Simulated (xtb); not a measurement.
## Property calculation of CH$_{5}$FS$_{2}$Si

- system: CH$_{5}$FS$_{2}$Si, SMILES FC([SiH3])SS
- method: GFN2-xTB (xtb 6.7.1)

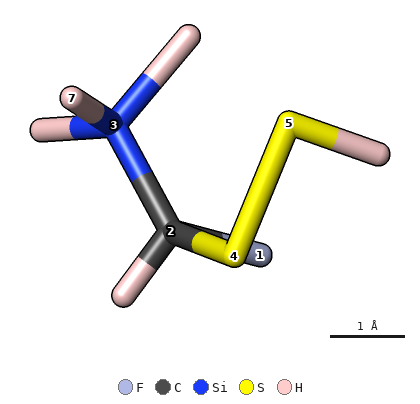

Fig. 1: The structure (stick view, seen at a tilt; atoms are numbered from 1 in the order of the input).

Input (struc.sdf):
```

     RDKit          3D

 10  9  0  0  0  0  0  0  0  0999 V2000
   -0.9482   -1.5765    0.3135 F   0  0  0  0  0  0  0  0  0  0  0  0
   -0.8965   -0.1028    0.0286 C   0  0  2  0  0  0  0  0  0  0  0  0
   -0.0016    0.3379   -1.3435 Si  0  0  0  0  0  4  0  0  0  0  0  0
   -0.4438    0.3651    1.8329 S   0  0  0  0  0  0  0  0  0  0  0  0
    1.5067    0.1515    1.6071 S   0  0  0  0  0  0  0  0  0  0  0  0
   -1.9239    0.2719    0.0304 H   0  0  0  0  0  0  0  0  0  0  0  0
    0.4679    1.7059   -0.9116 H   0  0  0  0  0  0  0  0  0  0  0  0
   -0.6491    0.4552   -2.4888 H   0  0  0  0  0  0  0  0  0  0  0  0
    1.3996   -0.4469   -1.4581 H   0  0  0  0  0  0  0  0  0  0  0  0
    1.4881   -1.0001    2.2786 H   0  0  0  0  0  0  0  0  0  0  0  0
  2  1  1  0
  3  2  1  0
  4  2  1  0
  5  4  1  0
  2  6  1  6
  7  3  1  0
  8  3  1  0
  9  3  1  0
 10  5  1  0
M  END
$$$$
```

File detailed.inp:
```
$chrg 0
$spin 0
$end
```

Hardware: 1 thread of Intel Xeon @ 2.50GHz (Skylake/Cascade Lake), 16 GiB of memory available, shared host.

Launched with:
```bash
xtb struc.sdf --pop --wbo -I detailed.inp --lmo -P 1 > run.log
```

The program's output:
```
* xtb version 6.7.1
   ID    Z sym.   atoms
    1    9 F      1
    2    6 C      2
    3   14 Si     3
    4   16 S      4, 5
    5    1 H      6-10

           -------------------------------------------------
          |                Calculation Setup                |
           -------------------------------------------------

          program call               : xtb struc.sdf --pop --wbo -I detailed.inp --lmo -P 1
          coordinate file            : struc.sdf
          omp threads                :                     1

           -------------------------------------------------
          |                 G F N 2 - x T B                 |
           -------------------------------------------------

      * Hamiltonian:
        H0-scaling (s, p, d)           1.850000    2.230000    2.230000
        zeta-weighting                 0.500000
      * Dispersion:
        s8                             2.700000
        a1                             0.520000
        a2                             5.000000
        s9                             5.000000
      * Repulsion:
        kExp                           1.500000    1.000000
        rExp                           1.000000
      * Coulomb:
        alpha                          2.000000
        third order                    shell-resolved
        anisotropic                    true
        a3                             3.000000
        a5                             4.000000
        cn-shift                       1.200000
        cn-exp                         4.000000
        max-rad                        5.000000

          ...................................................
          :                      SETUP                      :
          :.................................................:
          :  # basis functions                  43          :
          :  # atomic orbitals                  40          :
          :  # shells                           18          :
          :  # electrons                        32          :
          :  max. iterations                   250          :
          :  Hamiltonian                  GFN2-xTB          :
          :  restarted?                      false          :
          :  GBSA solvation                  false          :
          :  PC potential                    false          :
          :  electronic temp.          300.0000000     K    :
          :  accuracy                    1.0000000          :
          :  -> integral cutoff          0.2500000E+02      :
          :  -> integral neglect         0.1000000E-07      :
          :  -> SCF convergence          0.1000000E-05 Eh   :
          :  -> wf. convergence          0.1000000E-03 e    :
          :  Broyden damping             0.4000000          :
          :  net charge                          0          :
          :  unpaired electrons                  0          :
          ...................................................

 iter      E             dE          RMSdq      gap      omega  full diag
   1    -17.6096260 -0.176096E+02  0.811E+00    3.67       0.0  T
   2    -17.6965455 -0.869195E-01  0.437E+00    2.86       1.0  T
   3    -17.6995921 -0.304662E-02  0.226E+00    3.15       1.0  T
   4    -17.7062049 -0.661282E-02  0.147E+00    3.01       1.0  T
   5    -17.7067206 -0.515712E-03  0.579E-01    3.04       1.0  T
   6    -17.7067936 -0.729880E-04  0.175E-01    3.05       1.0  T
   7    -17.7068166 -0.230207E-04  0.669E-02    3.04       1.0  T
   8    -17.7068202 -0.352873E-05  0.154E-02    3.04       2.0  T
   9    -17.7068204 -0.244402E-06  0.819E-03    3.04       3.9  T
  10    -17.7068204 -0.153573E-07  0.220E-03    3.04      14.4  T
  11    -17.7068204 -0.295464E-08  0.601E-04    3.04      52.6  T
  12    -17.7068204 -0.245375E-09  0.292E-04    3.04     108.2  T

   *** convergence criteria satisfied after 12 iterations ***

         #    Occupation            Energy/Eh            Energy/eV
      -------------------------------------------------------------
         1        2.0000           -0.8023344             -21.8326
       ...           ...                  ...                  ...
        10        2.0000           -0.4895574             -13.3215
        11        2.0000           -0.4710849             -12.8189
        12        2.0000           -0.4569817             -12.4351
        13        2.0000           -0.4446137             -12.0986
        14        2.0000           -0.4421859             -12.0325
        15        2.0000           -0.4076781             -11.0935
        16        2.0000           -0.3839669             -10.4483 (HOMO)
        17                         -0.2720992              -7.4042 (LUMO)
        18                         -0.2477436              -6.7414
        19                         -0.2328207              -6.3354
        20                         -0.1876377              -5.1059
        21                         -0.1734180              -4.7189
       ...                                ...                  ...
        40                          1.1333467              30.8399
      -------------------------------------------------------------
                  HL-Gap            0.1118678 Eh            3.0441 eV
             Fermi-level           -0.3280331 Eh           -8.9262 eV

 localization/xTB-IFF output generation
 averaging CT terms over            1  occ. levels
 averaging CT terms over            1  virt. levels
 dipole moment from electron density (au)
     X       Y       Z
  -0.4660   0.1420  -0.7287  total (Debye):    2.228
cpu  time for init local
 initialization of trafo matrix to unity
iteration     50  convergence  0.17524106D-03
iteration    100  convergence  0.26136823D-05

 converged in    110 iterations, threshold :   0.97945992D-06
 lmo centers(Z=2) and atoms on file <lmocent.coord>
 LMO Fii/eV  ncent    charge center   contributions...
    1 sigma -17.18   1.79  -1.76749  -1.91821   0.35602    1  F :  0.66    2  C :  0.35
    2 sigma -15.68   1.97   1.03447   0.54121   3.27779    5  S :  0.51    4  S :  0.50
    3 sigma -15.65   1.92  -0.97912   0.08139  -0.86665    2  C :  0.60    3  Si:  0.40
    4 LP    -15.37   1.01  -0.78049  -3.77120  -0.49088    1  F :  1.00
    5 LP    -15.32   1.01  -3.37755  -3.50209   0.48600    1  F :  1.00
    6 sigma -15.31   2.02  -0.95978   0.76626  -4.17145    8  H :  0.53    3  Si:  0.47
    7 LP    -15.26   1.02  -1.21960  -3.08289   2.14173    1  F :  0.99
    8 sigma -15.25   1.98  -2.95851   0.25626   0.02198    2  C :  0.52    6  H :  0.48
    9 sigma -15.17   1.95   2.89722  -1.09578   3.82041    5  S :  0.58   10  H :  0.42
   10 sigma -15.08   1.96  -1.24618   0.30090   1.67521    4  S :  0.54    2  C :  0.47
   11 LP    -14.40   1.04   4.10109   2.28320   4.73431    5  S :  0.98
   12 LP    -14.38   1.05  -1.58050  -1.72464   4.94596    4  S :  0.97
   13 LP    -14.31   1.05  -1.35745   3.63743   3.74484    4  S :  0.98
   14 LP    -14.24   1.06   2.93584  -0.30284   0.19887    5  S :  0.97
   15 sigma -13.96   1.99   0.67975   2.64694  -1.92365    7  H :  0.55    3  Si:  0.44
   16 sigma -13.76   1.99   1.96554  -0.50627  -2.71391    9  H :  0.54    3  Si:  0.46
 files:
 coordprot.0/xtbscreen.xyz/xtblmoinfo/lmocent.coord
 with protonation site input, xtbdock and
 LMO center info written

 SCC (total)                   0 d,  0 h,  0 min,  0.016 sec
 SCC setup                      ...        0 min,  0.000 sec (  0.562%)
 Dispersion                     ...        0 min,  0.000 sec (  0.272%)
 classical contributions        ...        0 min,  0.000 sec (  0.118%)
 integral evaluation            ...        0 min,  0.002 sec ( 10.957%)
 iterations                     ...        0 min,  0.006 sec ( 37.991%)
 molecular gradient             ...        0 min,  0.004 sec ( 21.824%)
 printout                       ...        0 min,  0.005 sec ( 28.193%)

         :::::::::::::::::::::::::::::::::::::::::::::::::::::
         ::                     SUMMARY                     ::
         :::::::::::::::::::::::::::::::::::::::::::::::::::::
         :: total energy             -17.578156195669 Eh    ::
         :: gradient norm              0.286397014512 Eh/a0 ::
         :: HOMO-LUMO gap              3.044076555791 eV    ::
         ::.................................................::
         :: SCC energy               -17.706812582549 Eh    ::
         :: -> isotropic ES            0.034521883376 Eh    ::
         :: -> anisotropic ES          0.001878601948 Eh    ::
         :: -> anisotropic XC          0.003940666699 Eh    ::
         :: -> dispersion             -0.008426341224 Eh    ::
         :: repulsion energy           0.128656386880 Eh    ::
         :: add. restraining           0.000000000000 Eh    ::
         :: total charge               0.000000000000 e     ::
         :::::::::::::::::::::::::::::::::::::::::::::::::::::

           -------------------------------------------------
          |                Property Printout                |
           -------------------------------------------------

    * Orbital Energies and Occupations

         #    Occupation            Energy/Eh            Energy/eV
      -------------------------------------------------------------
         1        2.0000           -0.8023344             -21.8326
       ...           ...                  ...                  ...
         4        2.0000           -0.7245624             -19.7163
         5        2.0000           -0.6004078             -16.3379
         6        2.0000           -0.5457002             -14.8493
         7        2.0000           -0.5256944             -14.3049
         8        2.0000           -0.5177960             -14.0899
         9        2.0000           -0.5045779             -13.7303
        10        2.0000           -0.4895574             -13.3215
        11        2.0000           -0.4710849             -12.8189
        12        2.0000           -0.4569817             -12.4351
        13        2.0000           -0.4446137             -12.0986
        14        2.0000           -0.4421859             -12.0325
        15        2.0000           -0.4076781             -11.0935
        16        2.0000           -0.3839669             -10.4483 (HOMO)
        17                         -0.2720992              -7.4042 (LUMO)
        18                         -0.2477436              -6.7414
        19                         -0.2328207              -6.3354
        20                         -0.1876377              -5.1059
        21                         -0.1734180              -4.7189
        22                         -0.1650656              -4.4917
        23                         -0.1391747              -3.7871
        24                         -0.1050687              -2.8591
        25                         -0.0443073              -1.2057
        26                         -0.0344590              -0.9377
        27                         -0.0315547              -0.8586
       ...                                ...                  ...
        40                          1.1333467              30.8399
      -------------------------------------------------------------
                  HL-Gap            0.1118678 Eh            3.0441 eV
             Fermi-level           -0.3280331 Eh           -8.9262 eV

     #   Z          covCN         q      C6AA      α(0)
     1   9 F        0.836    -0.287    12.174     4.122
     2   6 C        3.541     0.042    20.913     6.700
     3  14 Si       3.608     0.467    98.786    19.083
     4  16 S        2.024    -0.081   144.411    20.226
     5  16 S        1.923    -0.151   147.400    20.434
     6   1 H        0.925     0.051     2.305     2.374
     7   1 H        0.902    -0.098     5.491     3.666
     8   1 H        0.936    -0.044     3.948     3.107
     9   1 H        0.827    -0.079     4.937     3.486
    10   1 H        0.923     0.178     1.216     1.724

 Mol. C6AA /au·bohr⁶  :       2598.213308
 Mol. C8AA /au·bohr⁸  :     103720.601383
 Mol. α(0) /au        :         84.922150

Wiberg/Mayer (AO) data.
largest (>0.10) Wiberg bond orders for each atom

 ---------------------------------------------------------------------------
     #   Z sym  total        # sym  WBO       # sym  WBO       # sym  WBO
 ---------------------------------------------------------------------------
     1   9 F    0.976 --     2 C    0.908
     2   6 C    3.844 --     6 H    0.977     4 S    0.957     1 F    0.908
                             3 Si   0.865
     3  14 Si   3.596 --     9 H    0.906     7 H    0.903     8 H    0.895
                             2 C    0.865
     4  16 S    2.323 --     5 S    1.282     2 C    0.957
     5  16 S    2.293 --     4 S    1.282    10 H    0.945
     6   1 H    0.997 --     2 C    0.977
     7   1 H    0.990 --     3 Si   0.903
     8   1 H    0.998 --     3 Si   0.895
     9   1 H    0.994 --     3 Si   0.906
    10   1 H    0.968 --     5 S    0.945
 ---------------------------------------------------------------------------

molecular dipole:
                 x           y           z       tot (Debye)
 q only:        0.155       0.451      -0.727
   full:       -0.466       0.142      -0.729       2.228
molecular quadrupole (traceless):
                xx          xy          yy          xz          yz          zz
 q only:       -0.254      -4.044      -3.517       2.781      -2.231       3.771
  q+dip:       -0.395      -5.186      -2.803       4.430      -2.080       3.199
   full:       -0.267      -4.748      -3.587       3.956      -2.696       3.855

           -------------------------------------------------
          | TOTAL ENERGY              -17.578156195669 Eh   |
          | GRADIENT NORM               0.286397014512 Eh/α |
          | HOMO-LUMO GAP               3.044076555791 eV   |
           -------------------------------------------------

------------------------------------------------------------------------
------------------------------------------------------------------------
 total:
 *  cpu-time:     0 d,  0 h,  0 min,  0.027 sec
 * ratio c/w:     1.000 speedup
 SCF:
 *  cpu-time:     0 d,  0 h,  0 min,  0.017 sec
 * ratio c/w:     1.000 speedup
```

File xtblmoinfo:
```
10
 9       -1.7918383114       -2.9791532355        0.5924291401 -0.2873972692E+00
 6       -1.6941394707       -0.1942638456        0.0540461672  0.4249122748E-01
14       -0.0030235618        0.6385384575       -2.5388470484  0.4674267113E+00
16       -0.8386604541        0.6899390081        3.4636790138 -0.8065837524E-01
16        2.8472503520        0.2862935079        3.0369788549 -0.1506287326E+00
 1       -3.6356440912        0.5138165333        0.0574476742  0.5116315618E-01
 1        0.8842028537        3.2236837960       -1.7226743352 -0.9766337570E-01
 1       -1.2266212275        0.8602033319       -4.7031503790 -0.4414896255E-01
 1        2.6448606840       -0.8445186051       -2.7554096623 -0.7890862383E-01
 1        2.8121014460       -1.8899150972        4.3059299476  0.1783242442E+00
   16    0.87657388   -0.27209919   -0.38396694  -17.70682043
 1       -1.7674949169       -1.9182090759        0.3560192883
 1        1.0344713926        0.5412086844        3.2777926922
 1       -0.9791164398        0.0813850909       -0.8666514754
 2       -1.4757934809       -3.2266664505        0.2538942695
 2       -2.2873737812       -3.1425697803        0.5591688752
 1       -0.9597779512        0.7662622333       -4.1714468002
 2       -1.6130124331       -3.0115718842        1.0765856504
 1       -2.9585063457        0.2562645674        0.0219759680
 1        2.8972249031       -1.0957843065        3.8204138279
 1       -1.2461780310        0.3009038270        1.6752122641
 2        3.2390758991        0.9103282690        3.5673956871
 2       -1.0704861879       -0.0646155402        3.9268922806
 2       -1.0007821321        1.6110305786        3.5515420437
 2        2.8749349117        0.1021877676        2.1500689983
 1        0.6797525287        2.6469442844       -1.9236510992
 1        1.9655419588       -0.5062698722       -2.7139129639
  0.036202  0.026710  0.000968  0.570542  0.341598  0.000847  0.000060 -0.000006  0.000082  0.022998
  0.007810  0.145581  0.199154  0.446301  0.171745  0.000210  0.009657  0.009812  0.003130  0.006599
```

Standard error:
```
normal termination of xtb
```

Results in brief:

- outcome: converged
- electrons treated: 32
- total energy: −17.578156 hartree
- dispersion energy: −0.008426 hartree
- basis functions: 43
- HOMO: −10.45 eV
- LUMO: −7.40 eV
- dipole moment: 2.23 D
- peak memory: 0.071 GiB
